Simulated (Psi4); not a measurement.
# B2PLYP/def2-TZVP (density fitting, core potential, density fitting for correlation, sweep point 3) run of AlI (iodoaluminum)

Aim: the energy change on altering one bond length of AlI (iodoaluminum) at B2PLYP/def2-TZVP (density fitting, core potential, density fitting for correlation, sweep point 3), from 2 runs. The job is set up through a Python script.

The results are computed with Psi4 1.11.

**1. Starting point**

AlI has 2 atoms, charge 0, and is taken as a singlet. SMILES: `[Al][I]`. Geometry: the measured bond length.

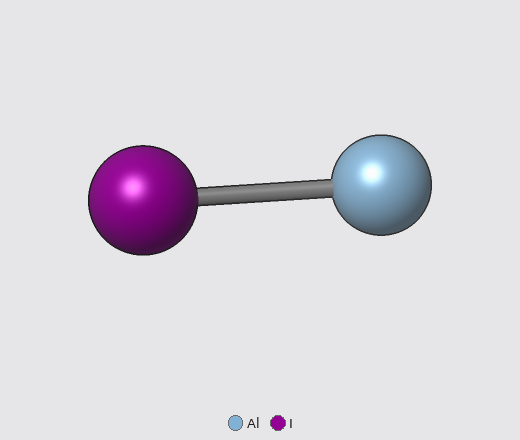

Viewed from a chosen angle; aluminium light blue, iodine purple.

**2. The energy at B2PLYP/def2-TZVP (density fitting, core potential, density fitting for correlation, sweep point 3)**

job.py reads:

```python
import psi4

psi4.set_memory('1600 MB')
psi4.set_num_threads(1)
psi4.set_output_file('ali.out', False)

mol = psi4.geometry("""
0 1
Al     0.00000000     0.00000000     0.00000000
I      0.00000000     0.00000000     4.79442793
units bohr
symmetry c1
""")

psi4.set_options({
    'basis': 'def2-TZVP',
    'reference': 'rks',
    'puream': True,
    'scf_type': 'df',
    'dft_radial_points': 99,
    'dft_spherical_points': 590,
    'num_frozen_docc': 9,
})

result, w = psi4.energy("b2plyp", return_wfn=True)
print(f'b2plyp energy: {result:.10f} Eh')
for k, v in sorted(psi4.core.scalar_variables().items()):
    print(f'{k:45s} {v:18.10f}')
```

Run with:

```sh
$ python job.py
```

ali.out (excerpt; [...] marks lines left out):

```text
[...]
    !!!  WARNING: ECP capability is in beta. Please check occupations closely.  !!!
[...]
  Running in c1 symmetry.
[...]
  Nuclear repulsion =   67.787023758640586
[...]
  Multiplicity = 1
[...]
  Nalpha       = 19
  Nbeta        = 19
[...]
    Number of basis functions: 87
[...]
   @DF-RKS iter   1:  -539.49139280971849   -2.69396e+00   8.75155e-03 ADIIS/DIIS
[...]
   @DF-RKS iter   8:  -539.73431430819039   -2.21156e-07   7.67912e-07 DIIS
[...]
    Orbital Energies [Eh]
    ---------------------
    Doubly Occupied:
       1A    -57.095486     2A     -7.195588     3A     -5.143494
       4A     -5.141529     5A     -5.141529     6A     -4.486031
       7A     -2.937840     8A     -2.937840     9A     -2.935875
      10A     -2.046080    11A     -2.044806    12A     -2.044806
      13A     -2.042801    14A     -2.042801    15A     -0.763443
      16A     -0.416648    17A     -0.314393    18A     -0.314393
      19A     -0.272276
[...]
  @DF-RKS Final Energy:  -539.73431430819039
   => Energetics <=
    Nuclear Repulsion Energy =             67.7870237586405864
    One-Electron Energy =                -990.5219334662327810
    Two-Electron Energy =                 402.5763391244455534
    DFT Exchange-Correlation Energy =     -19.5757437250436972
    Empirical Dispersion Energy =           0.0000000000000000
    VV10 Nonlocal Energy =                  0.0000000000000000
    Total Energy =                       -539.7343143081903918
[...]
 Multipole Moments:
 ------------------------------------------------------------------------------------
     Multipole            Electronic (a.u.)      Nuclear  (a.u.)        Total (a.u.)
 ------------------------------------------------------------------------------------
 L = 1.  Multiply by 2.5417464519 to convert [e a0] to [Debye]
 Dipole X            :         -0.0000000            0.0000000           -0.0000000
 Dipole Y            :         -0.0000000            0.0000000           -0.0000000
 Dipole Z            :         29.6368964          -30.3836614           -0.7467650
 Magnitude           :                                                    0.7467650
[...]
```

Standard output:

```text
b2plyp energy: -539.9059656115 Eh
B2PLYP DOUBLE-HYBRID CORRECTION ENERGY             -0.1716513033
B2PLYP TOTAL ENERGY                              -539.9059656115
CURRENT ENERGY                                   -539.9059656115
CURRENT REFERENCE ENERGY                         -539.7343143082
DD SOLVATION ENERGY                                 0.0000000000
DFT FUNCTIONAL TOTAL ENERGY                      -539.7343143082
DFT TOTAL ENERGY                                 -539.9059656115
DFT VV10 ENERGY                                     0.0000000000
DFT XC ENERGY                                     -19.5757437250
DOUBLE-HYBRID CORRECTION ENERGY                    -0.1716513033
GRID ELECTRONS ALPHA                               18.9999998717
GRID ELECTRONS BETA                                18.9999998717
GRID ELECTRONS TOTAL                               37.9999997434
NUCLEAR REPULSION ENERGY                           67.7870237586
ONE-ELECTRON ENERGY                              -990.5219334662
PCM POLARIZATION ENERGY                             0.0000000000
PE ENERGY                                           0.0000000000
SCF ITERATION ENERGY                             -539.7343143082
SCF ITERATIONS                                      8.0000000000
SCF TOTAL ENERGY                                 -539.7343143082
TWO-ELECTRON ENERGY                               402.5763391244
XC GRID RADIAL POINTS                              99.0000000000
XC GRID SPHERICAL POINTS                          590.0000000000
XC GRID TOTAL POINTS                           106703.0000000000
```

Run time: 2.8 s. Hardware: 1 thread of Intel Xeon 6975P-C (Granite Rapids), shared host; peak memory 0.44 GiB.

**3. The distorted shape at the same level**

job.py reads:

```python
import psi4

psi4.set_memory(1600000000)
psi4.set_num_threads(1)
psi4.core.set_output_file('psi4.out', False)

m = psi4.geometry("""
0 1
Al     0.00000000     0.00000000    -2.39730278
I      0.00000000     0.00000000     4.79442793
units au
symmetry c1
""")

psi4.set_options({
    'puream': True,
    'scf_type': 'df',
    'dft_radial_points': 99,
    'dft_spherical_points': 590,
    'num_frozen_docc': 9,
})

e_tot = psi4.energy('b2plyp/def2-TZVP')
print('E =', round(e_tot, 9))
```

Run with:

```sh
$ python job.py
```

psi4.out (excerpt; [...] marks lines left out):

```text
[...]
    !!!  WARNING: ECP capability is in beta. Please check occupations closely.  !!!
[...]
  Running in c1 symmetry.
[...]
  Nuclear repulsion =   45.190791077326089
[...]
  Multiplicity = 1
[...]
  Nalpha       = 19
  Nbeta        = 19
[...]
    Number of basis functions: 87
[...]
   @DF-RKS iter   1:  -539.34385774116947   -2.87638e+00   9.39408e-03 ADIIS/DIIS
[...]
   @DF-RKS iter  10:  -539.67039747127410   -1.95810e-07   9.61815e-07 DIIS
[...]
    Orbital Energies [Eh]
    ---------------------
    Doubly Occupied:
       1A    -57.188596     2A     -7.126974     3A     -5.076205
       4A     -5.072070     5A     -5.072070     6A     -4.575041
       7A     -3.025914     8A     -3.025914     9A     -3.024487
      10A     -1.977691    11A     -1.976398    12A     -1.976398
      13A     -1.972541    14A     -1.972541    15A     -0.676045
      16A     -0.423396    17A     -0.248486    18A     -0.239998
      19A     -0.239998
[...]
  @DF-RKS Final Energy:  -539.67039747127410
   => Energetics <=
    Nuclear Repulsion Energy =             45.1907910773260895
    One-Electron Energy =                -946.0839064192538217
    Two-Electron Energy =                 380.7563857974352004
    DFT Exchange-Correlation Energy =     -19.5336679267815931
    Empirical Dispersion Energy =           0.0000000000000000
    VV10 Nonlocal Energy =                  0.0000000000000000
    Total Energy =                       -539.6703974712741001
[...]
 Multipole Moments:
 ------------------------------------------------------------------------------------
     Multipole            Electronic (a.u.)      Nuclear  (a.u.)        Total (a.u.)
 ------------------------------------------------------------------------------------
 L = 1.  Multiply by 2.5417464519 to convert [e a0] to [Debye]
 Dipole X            :          0.0000001            0.0000000            0.0000001
 Dipole Y            :          0.0000000            0.0000000            0.0000000
 Dipole Z            :         41.4874532          -45.5760549           -4.0886017
 Magnitude           :                                                    4.0886017
[...]
```

On the terminal:

```text
E = -539.839785905
```

Run time: 3 s. Hardware: 1 thread of Intel Xeon 6975P-C (Granite Rapids), shared host; peak memory 0.43 GiB.

**4. Outcome**

At B2PLYP/def2-TZVP (density fitting, core potential, density fitting for correlation, sweep point 3), 9 core orbitals frozen:

| quantity | value |
| --- | --- |
| first shape: total energy | -539.90597 Eh |
| first shape: HOMO energy (SCF part's orbitals) | -7.41 eV |
| first shape: LUMO energy (SCF part's orbitals) | -0.88 eV |
| first shape: HOMO–LUMO gap (SCF part's orbitals) | 6.53 eV |
| distorted shape: total energy | -539.83979 Eh |
| distorted shape: HOMO energy (SCF part's orbitals) | -6.53 eV |
| distorted shape: LUMO energy (SCF part's orbitals) | -2.42 eV |
| distorted shape: HOMO–LUMO gap (SCF part's orbitals) | 4.11 eV |
| energy change with the Al1–I2 bond stretched from 2.537 to 3.806 Å | 1.801 eV |

What this shows: With the Al1–I2 bond stretched from 2.537 to 3.806 Å the energy rises by 1.80 eV (42 kcal/mol). The first shape isn't relaxed at this level, so the change isn't measured from a minimum.
